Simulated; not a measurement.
## SrBe3 (built on the sites of a database entry of Ca3Pb): a soft mode frozen in

Aim: this structure of SrBe3 (built on the sites of a database entry of Ca3Pb) is to be tested for unstable modes, and one is followed downhill.

Program: an electronic-structure code. Level of theory: DFT PBEsol, scalar-relativistic, plane waves, norm-conserving pseudopotentials. Results are calculated unless marked as measured.

The structure was built from a prototype and need not be the compound's stable phase.

## Step 1: The structure

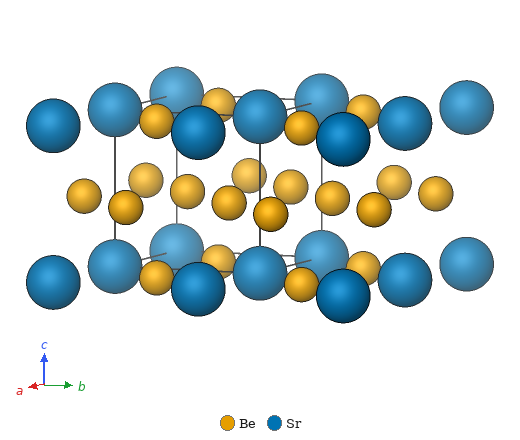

The starting structure, seen slightly off an axis (beryllium orange, strontium blue). 2×2×1 cells are drawn. Some periodic images of atoms are drawn too.

As a file:

```cif
data_structure
_symmetry_space_group_name_H-M 'Pm-3m'
_symmetry_Int_Tables_number 221
_cell_length_a 4.1890
_cell_length_b 4.1890
_cell_length_c 4.1890
_cell_angle_alpha 90.000
_cell_angle_beta 90.000
_cell_angle_gamma 90.000
_cell_volume 73.51
loop_
_atom_site_label
_atom_site_type_symbol
_atom_site_symmetry_multiplicity
_atom_site_Wyckoff_symbol
_atom_site_fract_x
_atom_site_fract_y
_atom_site_fract_z
_atom_site_occupancy
Be1 Be 3 c 0.00000 0.50000 0.50000 1
Sr1 Sr 1 a 0.00000 0.00000 0.00000 1
```

## Step 2: The dispersion

The cell comes from relaxations at this level that are not shown. Stability and thermal properties need the whole zone. Linear response on a 2×2×2 q mesh gives force constants as far as a supercell of that size would.

input.yaml reads:

```yaml
crystal:
  lattice:
    - [4.1890090279, 0.0, 0.0]
    - [0.0, 4.1890090279, 0.0]
    - [0.0, 0.0, 4.1890090279]
  atoms:
    - { symbol: Be, position: [0.0, 0.5, 0.5] }
    - { symbol: Be, position: [0.5, 0.5, 0.0] }
    - { symbol: Be, position: [0.5, 0.0, 0.5] }
    - { symbol: Sr, position: [0.0, 0.0, 0.0] }
kpoints:
  mp_grid: { grid: [10, 10, 10] }
hamiltonian:
  xc: pbesol
  pseudopotentials: { kind: nc }
scf:
  occupations: { method: methfessel_paxton, width: 0.15 }
output:
  eigenvalues: true
phonons:
  method: dfpt
  qmesh: [2, 2, 2]
  temperatures: { t_max: 1000, t_step: 50 }
  qpath:
    path:
      - [[0.0, 0.0, 0.0], [0.0, 0.5, 0.0], [0.5, 0.5, 0.0], [0.0, 0.0, 0.0], [0.5, 0.5, 0.5], [0.0, 0.5, 0.0]]
      - [[0.5, 0.5, 0.5], [0.5, 0.5, 0.0]]
    npoints: 10
```

On the command line:

```
> dft run input.yaml --threads 4 --pin off --max-ram 7168MiB --backend cpu --events-out ev --progress --plain --runs-dir out
```

Numbers of over 12 decimals in the logs are rounded to 6 here.

Log:

```text
Engine: dft, aarch64-unknown-linux-gnu
Pseudopotentials: kind: nc
Pseudopotential: Be, nc, valence charge 4, recommended cutoff 1197.300995 eV (normal), Be.nc.paw (PseudoDojo's, or run here from an input of PseudoDojo's: the run reads no file of this project's for it)
Pseudopotential: Sr, nc, valence charge 10, recommended cutoff 925.187132 eV (normal), Sr.nc.paw (PseudoDojo's, or run here from an input of PseudoDojo's: the run reads no file of this project's for it)
Functional definition: PBEsol
  exchange = pbesol_x
  correlation = pbesol_c
Crystal: 4 atoms, lattice volume = 73.508 Å³
Basis set: ecut = 1197.300995 eV, 6931 PW (Γ), exchange–correlation on 96×96×96 points (8 copies of the dense FFT grid, shifted against one another)
Bands: 15, of which v1, the nominal top of the filled ones, is band 11 counted from 1 (10 counted from 0)
Symmetry: 48 space group operations
k-points: 56 of 1000
Non-local potential: Be, projectors of the file, l = 0: 2, l = 1: 2
Non-local potential: Sr, projectors of the file, l = 0: 2, l = 1: 2, l = 2: 2
Initial density: superposition of atomic densities (chi_scale 0.1, normalization cell, long waves kept (reshape's long-wave potential 0.00 eV rms))
Initial wavefunctions: pseudopotential atomic-orbital guess
Functional: x = pbesol(κ = 0.804, μ = 0.123457), c = pbesol(β = 0.046)
SCF iter   1: F=—  HF=-2059.908684 eV  |F-HF|=—  |Δ(HF+E_count)|=         —  Δρ=2.86e-2  dr2=7.30e-1  ethr=3.10e-3  ⟨swp⟩=6.1  Hψ=5408  notcnv=0
preconditioner: auto → Kerker (q_TF=auto, 2.231 Å⁻¹)  [metal: Δε(μ)=0.009 eV  Ē_g=4.249 eV  σ=0.150 eV  W_gap=0.05  n_scr=18 (ndim 8)  ℏωp=12.2 eV  f_vac=0.000  D(μ)=3.92/eV (n_scr^D=32)]
SCF iter   2: F=—  HF=-2059.739555 eV  |F-HF|=—  |Δ(HF+E_count)|=   1.69e-1  S|Δr|=    0.00e0  Δρ=1.53e-2  dr2=2.86e-1  ethr=3.10e-3  ⟨swp⟩=1.3  Hψ=1308  notcnv=0
SCF iter   3: F=—  HF=-2059.632815 eV  |F-HF|=—  |Δ(HF+E_count)|=   1.07e-1  S|Δr|=    0.00e0  Δρ=2.74e-3  dr2=2.23e-3  ethr=1.30e-3  ⟨swp⟩=3.1  Hψ=1443  notcnv=0
SCF iter   4: F=—  HF=-2059.632999 eV  |F-HF|=—  |Δ(HF+E_count)|=   1.84e-4  S|Δr|=    0.00e0  Δρ=3.80e-4  dr2=8.44e-5  ethr=1.02e-5  ⟨swp⟩=2.1  Hψ=1301  notcnv=0
SCF iter   5: F=—  HF=-2059.633010 eV  |F-HF|=—  |Δ(HF+E_count)|=   1.08e-5  S|Δr|=    0.00e0  Δρ=9.22e-5  dr2=6.10e-6  ethr=3.84e-7  ⟨swp⟩=2.2  Hψ=1304  notcnv=0
SCF iter   6: F=—  HF=-2059.633010 eV  |F-HF|=—  |Δ(HF+E_count)|=   3.48e-7  S|Δr|=    0.00e0  Δρ=1.35e-5  dr2=8.24e-8  ethr=2.77e-8  ⟨swp⟩=1.1  Hψ=868  notcnv=0
SCF iter   7: F=—  HF=-2059.633102 eV  |F-HF|=—  |Δ(HF+E_count)|=   9.17e-5  S|Δr|=    0.00e0  Δρ=2.50e-6  dr2=3.78e-9  ethr=3.75e-10  ⟨swp⟩=2.2  Hψ=1329  notcnv=0
SCF iter   8: F=—  HF=-2059.633102 eV  |F-HF|=—  |Δ(HF+E_count)|=  4.95e-10  S|Δr|=    0.00e0  Δρ=3.82e-7  dr2=9.05e-11  ethr=1.72e-11  ⟨swp⟩=2.5  Hψ=1424  notcnv=0
SCF iter   9: F=-2059.633102 eV  HF=-2059.633102 eV  |F-HF|=9.09e-13  |Δ(HF+E_count)|=  5.00e-12  S|Δr|=    0.00e0  Δρ=8.24e-8  dr2=4.25e-12  ethr=1.00e-12  ⟨swp⟩=8.5  Hψ=5093  notcnv=0
the search or the solves at the SCF's close seem to have found levels that the self-consistency loop had missed (the run counts 2). By its estimate they hold under 1e-12 electrons; where the run keeps them, the occupations were computed again with them
SCF 1 converged in 9 iterations: F = -2059.633102 eV  dr2 = 4.25e-12
Initial density: read from a saved state, or passed on in memory by an earlier SCF of this step, an earlier step, the calling program or the single point that the run made first
iter 1 solved again at ethr=5.49e-8 eV; its pass at ethr=3.10e-3 eV (dr2=1.21e-5 eV) is discarded
SCF iter   1: F=—  HF=-2059.633012 eV  |F-HF|=—  |Δ(HF+E_count)|=         —  Δρ=5.48e-7  dr2=1.63e-10  ethr=5.49e-8  ⟨swp⟩=4.3  Hψ=8519  notcnv=0
eigensolver tolerance schedule: the retry pair's looser diagonalisation over-reported the residual by 74208.51 of it (diagonalisation noise at an unbounded share of the residual, at the tolerance the schedule requests for it); recorded, not acted on — ethr = c·dr2/N_el stays at c = 1.0e-1
preconditioner: auto → Kerker (q_TF=auto, 2.231 Å⁻¹)  [metal: Δε(μ)=0.029 eV  Ē_g=4.326 eV  σ=0.150 eV  W_gap=0.16  n_scr=18 (ndim 8)  ℏωp=12.2 eV  f_vac=0.000  D(μ)=3.31/eV (n_scr^D=26)]
SCF iter   2: F=—  HF=-2059.633102 eV  |F-HF|=—  |Δ(HF+E_count)|=   8.97e-5  S|Δr|=    0.00e0  Δρ=2.75e-7  dr2=2.91e-11  ethr=1.00e-12  ⟨swp⟩=4.1  Hψ=2384  notcnv=0
SCF iter   3: F=—  HF=-2059.633102 eV  |F-HF|=—  |Δ(HF+E_count)|=  2.27e-12  S|Δr|=    0.00e0  Δρ=1.92e-7  dr2=1.61e-11  ethr=1.00e-12  ⟨swp⟩=5.2  Hψ=3085  notcnv=0
SCF iter   4: F=-2059.633102 eV  HF=-2059.633102 eV  |F-HF|=1.36e-12  |Δ(HF+E_count)|=  4.09e-12  S|Δr|=    0.00e0  Δρ=7.77e-8  dr2=3.74e-12  ethr=1.00e-12  ⟨swp⟩=2.2  Hψ=1699  notcnv=0
SCF 2 converged in 4 iterations: F = -2059.633102 eV  dr2 = 3.74e-12
phonons: the bands overlap, so this run is a metal and interpolates without the dipole-dipole term. If the crystal is really an insulator or semiconductor, its LO-TO splitting is missing
NSCF: frozen V_eff on 56 k-points
WARN: eigensolver did not converge (k=45): 1 band(s) unlocked after 2 eigensolves, warm-restarted (20 sweeps on the last) at ethr=1.09e-12 eV (storage-precision floor; scheduled 1.00e-12 eV) (lowest unlocked band 14, counted from 0; max residual 1.59e-5 eV among the unlocked bands, 1.59e-5 eV over every band; other slots of this pass that fall short are told together in one closing line; warning suppressed until the next SCF loop or pass starts)
WARN: eigensolver did not converge in 5 slots of this pass, the one above among them; of largest residual over every band (k=48): 1 band(s) unlocked (lowest unlocked band 14, counted from 0; max residual 1.69e-4 eV among the unlocked bands, 1.69e-4 eV over every band); of lowest unlocked band (k=45): band 14
NSCF: frozen V_eff on 216 k-points
DFPT response loops at q = (0, 0, 0) (fractional): preconditioner auto → Kerker (q_TF=auto, 2.231 Å⁻¹) (partly filled bands, converged f_vac=0.000); β = 1.00, the filter's whole step (`scf.mixing.beta` (0.50) is not read by the response loops under this deck's `scf.mixing.preconditioner`; to damp them name `kerker` or `kerker_dos`, under which they read `scf.mixing.beta`, and type it under 1.00, their step now; both keys bind the ground state too); Broyden in place of MSR1
NSCF: frozen V_eff on 432 k-points
DFPT response loops at q = (0, 0, -0.5) (fractional): mixed as the last ones told, above
NSCF: frozen V_eff on 432 k-points
DFPT response loops at q = (0, -0.5, -0.5) (fractional): mixed as the last ones told, above
NSCF: frozen V_eff on 432 k-points
DFPT response loops at q = (-0.5, -0.5, -0.5) (fractional): mixed as the last ones told, above
SCF converged after 9 iterations
Stability not checked: this state was not tested for a lower state beside it, because cold or Methfessel-Paxton smearing, or corrected tetrahedra, fill the levels in a way that the test cannot read (fill_not_monotonic; see scf.lower_state_search)
Free energy (F): -2059.633102 eV
Harris-Foulkes:  -2059.633102 eV  (|F-HF|=9.09e-13)
Internal energy: -2059.634117 eV  (E = F + TS)
E sigma→0 (E₀):  -2059.633355 eV
Entropy (-TS):   0.001015 eV (0.254 meV/atom)
Fermi energy:    5.807480 eV
--- Per-component energies (eV) ---
  E_band       = -655.727798
  E_kinetic    = 951.273795
  E_local      = -1187.483118  (includes V_loc(G=0)·N_el)
  E_nonlocal   = -693.849092
  E_hartree    = 343.516186
  E_xc         = -414.953526
  E_vxc        = -412.701749  (∫ρ·V_xc dr)
  E_ewald      = -1058.138362
  E_smearing   = 0.001015  (= −TS)
  E_closure    = 0.000000  (closes the sum)
  Σ components = -2059.633102   (vs F -2059.633102, Δ=0.00e0)
--- Band table (eV; the first three rows and the last of 56) ---
  k-point 0: bands = [... 7 lower, -0.5106, 5.5304, 5.5304, 6.1760, 6.1760, 6.1760, 10.5904, 10.5904]
  k-point 1: bands = [... 7 lower, -0.4149, 4.9729, 5.5709, 6.1585, 6.1585, 6.6632, 9.8396, 9.8396]
  k-point 2: bands = [... 7 lower, -0.1359, 4.1168, 5.6863, 6.1006, 6.1006, 7.3996, 9.2612, 9.2612]
  k-point 55: bands = [... 7 lower, 3.8022, 3.8022, 3.8022, 3.8560, 5.6287, 5.6287, 5.6287, 11.5379]
--- Phonons (Γ-DFPT): 3 representative perturbations + reference (Σ response iterations 9) ---
  ASR residual: 5.416e-5 → 0.000e0 eV/Å²; symmetrization residual: 1.752e-6 eV/Å²
  ASR residual per site (eV/Å²): 3.04e-5 3.04e-5 3.04e-5 5.42e-5
  Γ frequencies (cm⁻¹): -311.38 -311.38 -311.38 0.00 0.00 0.00 301.90 301.90 301.90 327.50 327.50 327.50
--- Phonons (arbitrary-q DFPT): 4 irreducible q on the 2×2×2 mesh ---
  q = [0.0000, 0.0000, 0.0000] (star 1, of the zone-centre solve; hermiticity 5.02e-7, symmetrization 1.08e-14): -311.38 -311.38 -311.38 -0.00 -0.00 0.00 301.90 301.90 301.90 327.50 327.50 327.50
  q = [0.0000, 0.0000, -0.5000] (star 3, 7 solved perturbations in 1332 linear systems a pass and spin channel, the states on 216 of 1000 k-point pairs; hermiticity 1.46e-7, symmetrization 7.28e-8, the responses' own estimated error 3.9e-5 eV/Å²): -320.69 -320.69 -292.74 74.96 74.96 161.08 239.10 246.98 277.64 277.64 283.68 283.68
  q = [0.0000, -0.5000, -0.5000] (star 3, 7 solved perturbations in 1332 linear systems a pass and spin channel, the states on 216 of 1000 k-point pairs; hermiticity 8.58e-8, symmetrization 2.85e-8, the responses' own estimated error 3.6e-5 eV/Å²): -360.07 -329.65 -259.52 -68.42 -68.42 -59.25 146.62 221.24 221.24 268.87 268.87 382.01
  q = [-0.5000, -0.5000, -0.5000] (star 1, 3 solved perturbations in 468 linear systems a pass and spin channel, the states on 216 of 1000 k-point pairs; hermiticity 7.74e-8, symmetrization 3.99e-11, the responses' own estimated error 2.4e-5 eV/Å²): -357.18 -184.51 -184.51 -184.51 -177.13 -177.13 255.56 255.56 255.56 391.55 391.55 391.55
  sum rule: each row above includes the acoustic sum rule's correction from the zone centre's row sums; it moved no ω² by more than (0.96 cm⁻¹)²
  mesh force constants: q→R imaginary residual 1.61e-17; ASR residual 5.416e-5 → 0.000e0 eV/Å²; symmetrization residual 3.997e-15 eV/Å²
  interpolated dispersion: 62 rows × 12 modes
  density of states and harmonic sums: on the 16×16×16 q-mesh, interpolated from the force constants of a 2×2×2 supercell (no non-analytic term)
  largest difference from the sums on the solved wave vectors: F 1.01e-1 eV, S 1.34e-4 and C_V 3.24e-5 eV/K
  zero-point energy: 0.110528 eV/cell   skipped modes (ω ≤ 0): 742, of them read as no rigid motion or as one in doubt: 739 (4.498e0 modes/cell left out, lowest -363.61 cm⁻¹)   left out of the sums: 3.75e-1 of the cell's modes: C_V's classical limit lies that fraction below 3 k_B per atom; for a crystal, a wire or a layer, F and S can be off by more, and a phonons.interpolated_qmesh denser along its periods is the remedy for the sampling
```

It took 4.4 min on 4 threads of Arm Neoverse V2, shared host; peak memory 2.3 GiB; 17 min of CPU time.

Numbers from this step:

* volume per atom: 18.38 Å³
* gap on the k-mesh: 0 eV
* sum-rule residual before enforcement: 5.42e-5 eV/Å²
* lowest frequency on the path: -363.6 cm⁻¹
* point group: m-3m
* highest frequency on the path or at a solved wavevector: 391.6 cm⁻¹
* highest optical mode at the zone centre (no LO-TO term): 327.5 cm⁻¹
* lowest optical zone-centre mode: -311.4 cm⁻¹
* lowest mode on the q mesh (acoustic modes at Γ apart): -360.1 cm⁻¹

Frequencies (cm⁻¹) solved at each irreducible wavevector; negative means imaginary. Frequencies by wavevector, by row:

```tsv
q in reciprocal lattice units	star	mode 1	mode 2	mode 3	mode 4	mode 10	mode 11	mode 12
0 0 0	1	-311.4	-311.4	-311.4	0	327.5	327.5	327.5
0 0 -0.5	3	-320.7	-320.7	-292.7	75	277.6	283.7	283.7
0 -0.5 -0.5	3	-360.1	-329.6	-259.5	-68.4	268.9	268.9	382
-0.5 -0.5 -0.5	1	-357.2	-184.5	-184.5	-184.5	391.6	391.6	391.6
```

Interpolated from a 2×2×2 q mesh, rough between the solved points. The phonon branches at the labelled points (cm⁻¹):

```tsv
point	branch 1	branch 2	branch 3	branch 4	branch 9	branch 10	branch 11	branch 12
Γ	-311	-311	-311	0	302	328	328	328
X	-321	-321	-293	75	278	278	284	284
M	-360	-330	-260	-68	221	269	269	382
Γ	-311	-311	-311	0	302	328	328	328
R	-357	-184	-184	-184	256	392	392	392
X	-321	-321	-293	75	278	278	284	284
jump to R	-357	-184	-184	-184	256	392	392	392
M	-360	-330	-260	-68	221	269	269	382
```

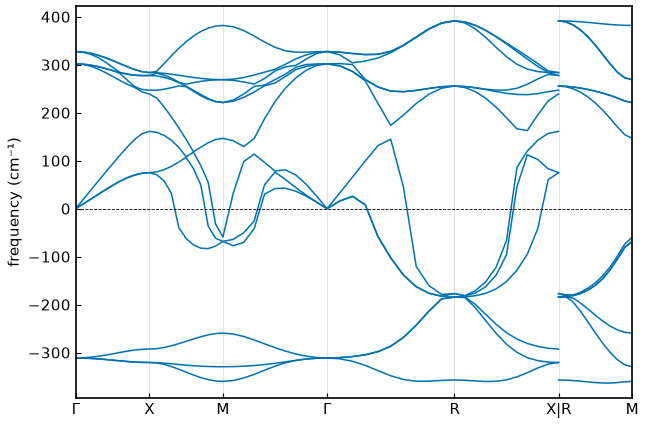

Phonon branches along the path.

Symmetry leaves 4 wavevectors to solve. The lowest mode among them, the acoustic zeros apart, lies at q = (0, -0.5, -0.5) and is imaginary, 360.1i cm⁻¹, so the energy falls along it. Between them the interpolated path dips to 364i cm⁻¹.

## Step 3: The mode frozen in, largest atomic shift 0 Å

The mode followed lies at q = (0, -0.5, -0.5) with frequency 360.1i cm⁻¹, the softest among the wavevectors solved. At small amplitude the distorted cell has space group no. 129 by a symmetry search on the positions. The undistorted cell that holds it gives the zero of energy on the same k mesh.

System of this step: SrBe3 (built on the sites of a database entry of Ca3Pb). It takes space group Pm-3m (No. 221, cubic). Conventional cell: a = 4.189 Å, b = 4.189 Å, c = 4.189 Å, α = 90.00°, β = 90.00°, γ = 90.00°. Nearest to Be lie 8 Be at 2.96 Å and 4 Sr at 2.96 Å. Nearest to Sr lie 12 Be at 2.96 Å. Farther neighbours are not listed.

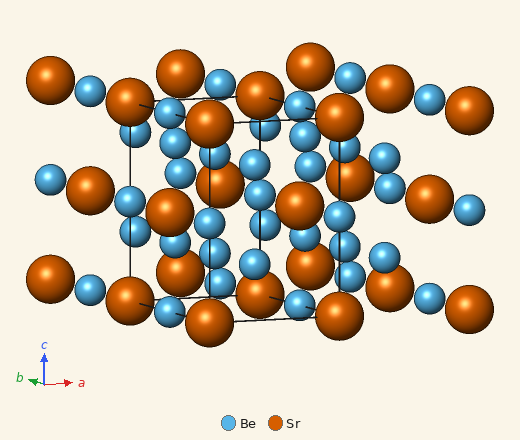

The cell of this step (beryllium blue, strontium orange). 2×2×1 cells are drawn. Some periodic images of atoms are drawn too.

input.yaml reads:

```yaml
crystal:
  lattice:
    - [-4.1890090279, 0.0, 0.0]
    - [0.0, -4.1890090279, -4.1890090279]
    - [0.0, -4.1890090279, 4.1890090279]
  atoms:
    - { symbol: Be, position: [0.0, 0.0, 0.5] }
    - { symbol: Be, position: [0.0, 0.5, 0.0] }
    - { symbol: Be, position: [0.5, 0.25, 0.25] }
    - { symbol: Be, position: [0.5, 0.75, 0.75] }
    - { symbol: Be, position: [0.5, 0.25, 0.75] }
    - { symbol: Be, position: [0.5, 0.75, 0.25] }
    - { symbol: Sr, position: [1.0, 0.5, 0.5] }
    - { symbol: Sr, position: [1.0, 0.0, 0.0] }
kpoints:
  mp_grid: { grid: [8, 6, 6] }
hamiltonian:
  xc: pbesol
  pseudopotentials: { kind: nc }
scf:
  occupations: { method: methfessel_paxton, width: 0.15 }
output:
  forces: true
  stress: true
  eigenvalues: true
```

Log:

```text
[...]
Crystal: 8 atoms, lattice volume = 147.016 Å³
Basis set: ecut = 1197.300995 eV, 13899 PW (Γ), exchange–correlation on 96×144×144 points (8 copies of the dense FFT grid, shifted against one another)
Bands: 30, of which v1, the nominal top of the filled ones, is band 22 counted from 1 (21 counted from 0)
Symmetry: 32 space group operations
[...]
k-points: 50 of 288
[...]
k-point 0: bands = [... 18 lower, 3.7741, 5.5288, 5.5336, 6.1727, 6.1760, 6.1760, 7.0500, 7.0500, ... 4 higher]
  k-point 1: bands = [... 18 lower, 4.6652, 5.0530, 5.2457, 6.1542, 6.2135, 6.8190, 6.8480, 7.1558, ... 4 higher]
  k-point 2: bands = [... 18 lower, 4.5352, 4.5448, 5.5566, 6.1446, 6.3418, 6.4628, 7.4721, 7.9210, ... 4 higher]
  k-point 49: bands = [... 18 lower, 3.7681, 3.7681, 3.7800, 3.7800, 7.0430, 7.0430, 7.0559, 7.0559, ... 4 higher]
[key lines of the parts left out:]
SCF converged after 7 iterations
Free energy (F): -4119.258899 eV
Fermi energy:    5.792686 eV
P = ⅓ Tr σ = -0.0236 GPa (-0.236 kbar)
```

Wall time 9.4 s (4 threads); peak memory 1.2 GiB.

This step gave:

```
pressure                         : -0.02361 GPa
energy from the undistorted cell : 0 meV/atom
```

The run ends at a pressure of -0.02 GPa.

## Step 4: The mode frozen in, largest atomic shift 0.6 Å

The atoms are moved along the unstable eigenvector, the largest shift by 0.6 Å, with the cell fixed.

Edit input.yaml of step 3 so:

```diff
@@ -6,4 +6,4 @@
   atoms:
-    - { symbol: Be, position: [0.0, 0.0, 0.5] }
-    - { symbol: Be, position: [0.0, 0.5, 0.0] }
+    - { symbol: Be, position: [-0.1432319663, 0.0, 0.5] }
+    - { symbol: Be, position: [0.1432319663, 0.5, 0.0] }
     - { symbol: Be, position: [0.5, 0.25, 0.25] }
```

Log:

```text
[...]
Crystal: 8 atoms, lattice volume = 147.016 Å³
Basis set: ecut = 1197.300995 eV, 13899 PW (Γ), exchange–correlation on 96×144×144 points (8 copies of the dense FFT grid, shifted against one another)
Bands: 30, of which v1, the nominal top of the filled ones, is band 22 counted from 1 (21 counted from 0)
Symmetry: 16 space group operations
[...]
k-points: 50 of 288
[...]
k-point 0: bands = [... 18 lower, 3.6921, 5.5213, 5.5767, 5.6673, 5.6673, 6.6184, 7.1386, 7.1386, ... 4 higher]
  k-point 1: bands = [... 18 lower, 4.5883, 4.9171, 5.1330, 5.8725, 6.3702, 6.5955, 7.0895, 7.3297, ... 4 higher]
  k-point 2: bands = [... 18 lower, 4.4016, 4.4073, 5.5390, 6.0854, 6.5768, 7.0343, 7.0624, 7.9931, ... 4 higher]
  k-point 49: bands = [... 18 lower, 3.8807, 3.8807, 4.1622, 4.1622, 6.9631, 6.9631, 7.6029, 7.6029, ... 4 higher]
[key lines of the parts left out:]
SCF converged after 7 iterations
Free energy (F): -4120.513119 eV
Fermi energy:    5.870096 eV
P = ⅓ Tr σ = -1.0131 GPa (-10.131 kbar)
```

Elapsed: 9.9 s, on 4 threads; peak memory 1.2 GiB.

Numbers from this step:

| Property | Result |
| --- | --- |
| pressure | -1.013 GPa |
| energy from the undistorted cell | -157.2 meV/atom |

The energy, extrapolated to zero smearing, is -157.17 meV/atom against the undistorted cell.

The run ends at a pressure of -1.01 GPa, with forces up to 1.7 eV/Å.

## Step 5: Energy along the mode, all amplitudes (two of the runs are shown above)

An imaginary frequency means negative curvature, so the energy should fall and then rise again as anharmonic terms take over.

This step gave:

```
depth at the lowest point sampled  : 157.2 meV/atom
largest atomic shift at that point : 0.6 Å
```

The energy from the parent by largest atomic shift:

```tsv
largest atomic shift (Å)	energy from the parent (meV/atom)
0.000	0
0.040	-0.895
0.080	-3.55
0.140	-10.7
0.220	-25.6
0.320	-51.9
0.450	-96.3
0.600	-157
```

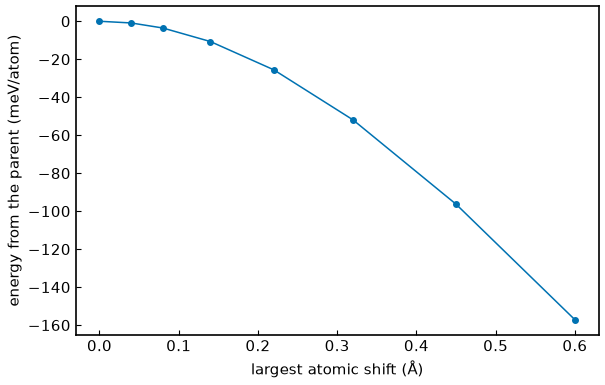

Energy from the parent against largest atomic shift.

Displacement at unit largest shift by atom:

```tsv
atom	x (Å)	y (Å)	z (Å)	size
Be1	1.00	0.00	0.00	1.00
Be2	-1.00	0.00	0.00	1.00
Be3	0.00	0.00	0.00	0.00
Be4	0.00	0.00	0.00	0.00
Be5	0.00	0.00	0.00	0.00
Be6	0.00	0.00	0.00	0.00
Sr7	0.00	0.00	0.00	0.00
Sr8	0.00	0.00	0.00	0.00
```

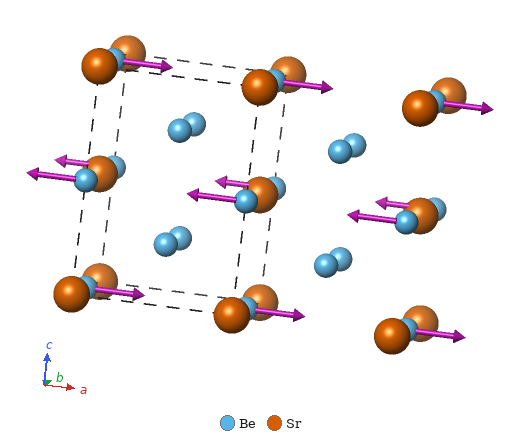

Displacement at unit largest shift as arrows, the longest 1 Å. 2×1×1 cells are drawn. Some periodic images of atoms are drawn too.

The lowest of the steps tried is the last one, at 0.6 Å, 157 meV/atom below the parent; the bottom of the well need not coincide with a step.

[end of part 1 of 3]

[Logs are printed without paths, hosts, clocks, repeated set-up lines and the standing remarks that a program may print on its own settings, such as how far it seeks lower states.]

[Hosts, paths, dates, database ids (printed as entryN), source tags and the programs' standing remarks are cut or masked in the printed files.]
